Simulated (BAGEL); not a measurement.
# AlHSBr (SMILES [SH][Al][Br]): UHF/3-21G (density fitting with qzvpp-jkfit)

Aim: the vertical ionisation energy of AlHSBr at UHF/3-21G (density fitting with qzvpp-jkfit), from 2 runs. 

The calculation is run with BAGEL 1.2.2.

3 further runs of the same task are left out: 1 for a known fault of the program, 1 that didn't finish, 1 set aside as unsound or not needed.

## 1. Starting point

AlHSBr has 4 atoms, charge 0, and is taken as a doublet. As SMILES, `[SH][Al][Br]`. The shape is that of a PBE0-D4/def2-TZVP optimisation.

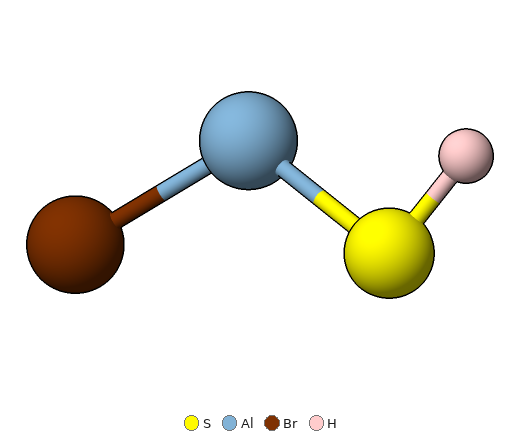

The structure, seen from a chosen angle (sulfur yellow, aluminium light blue, bromine brown, hydrogen pink).

## 2. A single-point energy at UHF/3-21G (density fitting with qzvpp-jkfit)

Input file input.json:

```json
{ "bagel": [

{
  "title": "molecule",
  "basis": "3-21g",
  "df_basis": "qzvpp-jkfit",
  "angstrom": true,
  "geometry": [
    { "atom": "S", "xyz": [    0.335000,    1.032000,   -0.766800 ] },
    { "atom": "Al", "xyz": [   -0.343200,   -0.500000,    0.648800 ] },
    { "atom": "Br", "xyz": [    0.369500,   -2.610800,    0.213000 ] },
    { "atom": "H", "xyz": [   -0.305700,    2.018500,   -0.115400 ] }
  ]
},
{
  "title": "uhf",
  "nopen": 1
},
{
  "title": "print",
  "file": "orbitals.molden",
  "orbitals": true
}

]}
```

Run with:

```sh
$ BAGEL_NUM_THREADS=1 BAGEL input.json > input.out
```

Standard output:

```text
* using 1 threads per process

  ===============================================================
  ===============================================================

  *** Geometry ***

  { "atom" : "S", "xyz" : [      0.633058,      1.950197,     -1.449042 ] },
  { "atom" : "Al", "xyz" : [     -0.648554,     -0.944863,      1.226054 ] },
  { "atom" : "Br", "xyz" : [      0.698254,     -4.933697,      0.402512 ] },
  { "atom" : "H", "xyz" : [     -0.577689,      3.814412,     -0.218074 ] },

  Number of auxiliary basis functions:      540

  Since a DF basis is specified, we compute 2- and 3-index integrals:
    o Being stored without compression. Storage requirement is 0.011 GB

  Number of basis functions:       50
  Number of electrons      :       65

    * METHOD: MOLECULE                             0.21

  *** Open-shell HF ***

  === Nuclear Repulsion ===
   247.6600993597

      * DIIS with orbital gradients will be used.

  === UHF iteration (3-21g) ===
      0      -3196.79246030          0.01798741           0.11
      1      -3196.84638535          0.00595167           0.11
      2      -3196.85389079          0.00236881           0.11
      3      -3196.85534260          0.00089897           0.11
      4      -3196.85602095          0.00021802           0.11
      5      -3196.85607749          0.00008716           0.11
      6      -3196.85609636          0.00003406           0.11
      7      -3196.85610010          0.00001411           0.11
      8      -3196.85610084          0.00000283           0.11
      9      -3196.85610088          0.00000119           0.11
     10      -3196.85610089          0.00000056           0.11
     11      -3196.85610089          0.00000025           0.11
     12      -3196.85610089          0.00000007           0.11
     13      -3196.85610089          0.00000003           0.11
     14      -3196.85610089          0.00000001           0.11
     15      -3196.85610089          0.00000001           0.11
    * SCF iteration converged.

    * S^2 (UHF) is 0.7548

    * Permanent dipole moment:
           (    0.814342,    -0.634266,    -1.001013) a.u.

    * METHOD: UHF                                  1.87

    * METHOD: PRINT                                0.01

  ===============================================================
```

Run time: 2.2 s. Hardware: 1 thread of Arm Neoverse V1, shared host; peak memory 0.094 GiB.

## 3. The singlet cation at the same level

Input file input.json:

```json
{ "bagel" : [

{
  "title" : "molecule",
  "basis" : "3-21g",
  "df_basis" : "qzvpp-jkfit",
  "angstrom" : true,
  "geometry" : [
    { "atom" : "S", "xyz" : [       0.335000,       1.032000,      -0.766800 ] },
    { "atom" : "Al", "xyz" : [      -0.343200,      -0.500000,       0.648800 ] },
    { "atom" : "Br", "xyz" : [       0.369500,      -2.610800,       0.213000 ] },
    { "atom" : "H", "xyz" : [      -0.305700,       2.018500,      -0.115400 ] }
  ]
},

{
  "title" : "hf",
  "charge" : 1
},

{
  "title" : "print",
  "file" : "orbitals.molden",
  "orbitals" : true
}

]}
```

Run with:

```sh
$ BAGEL_NUM_THREADS=1 BAGEL input.json > input.out
```

Standard output:

```text
* using 1 threads per process

  ===============================================================
  ===============================================================

  *** Geometry ***

  { "atom" : "S", "xyz" : [      0.633058,      1.950197,     -1.449042 ] },
  { "atom" : "Al", "xyz" : [     -0.648554,     -0.944863,      1.226054 ] },
  { "atom" : "Br", "xyz" : [      0.698254,     -4.933697,      0.402512 ] },
  { "atom" : "H", "xyz" : [     -0.577689,      3.814412,     -0.218074 ] },

  Number of auxiliary basis functions:      540

  Since a DF basis is specified, we compute 2- and 3-index integrals:
    o Being stored without compression. Storage requirement is 0.011 GB

  Number of basis functions:       50
  Number of electrons      :       65

    * METHOD: MOLECULE                             0.21

  *** RHF ***

  === Nuclear Repulsion ===
   247.6600993597

      * DIIS with orbital gradients will be used.

  === RHF iteration (3-21g) ===
      0      -3196.46927799          0.01093149           0.06
      1      -3196.53507611          0.00487829           0.05
      2      -3196.54615955          0.00084375           0.05
      3      -3196.54667084          0.00022262           0.05
      4      -3196.54671955          0.00008490           0.05
      5      -3196.54672748          0.00003515           0.05
      6      -3196.54672937          0.00001223           0.05
      7      -3196.54672962          0.00000252           0.05
      8      -3196.54672963          0.00000086           0.05
      9      -3196.54672963          0.00000041           0.05
     10      -3196.54672963          0.00000012           0.05
     11      -3196.54672963          0.00000004           0.05
     12      -3196.54672963          0.00000002           0.05
     13      -3196.54672963          0.00000001           0.05
    * SCF iteration converged.

    * Permanent dipole moment:
           (    1.646447,    -2.119120,    -1.787167) a.u.

    * METHOD: HF                                   0.92

    * METHOD: PRINT                                0.01

  ===============================================================
```

Wall time 1.3 s (1 thread of Arm Neoverse V1, shared host); peak memory 0.094 GiB.

## 4. Outcome

At UHF/3-21G (density fitting with qzvpp-jkfit):

| quantity | value |
| --- | --- |
| doublet AlHSBr: total energy | -3196.85610 Eh |
| doublet AlHSBr: dipole moment | 3.65 D |
| doublet AlHSBr: ⟨S²⟩ | 0.755 |
| singlet cation: total energy | -3196.54673 Eh |
| singlet cation: HOMO energy | -16.38 eV |
| singlet cation: LUMO energy | -7.73 eV |
| singlet cation: HOMO–LUMO gap | 8.65 eV |
| vertical ionisation energy (to the singlet cation) | 8.418 eV |

In words: Removing an electron at fixed nuclei costs 8.42 eV (194 kcal/mol). Only the singlet of the ionised species was computed; a triplet could lie lower.
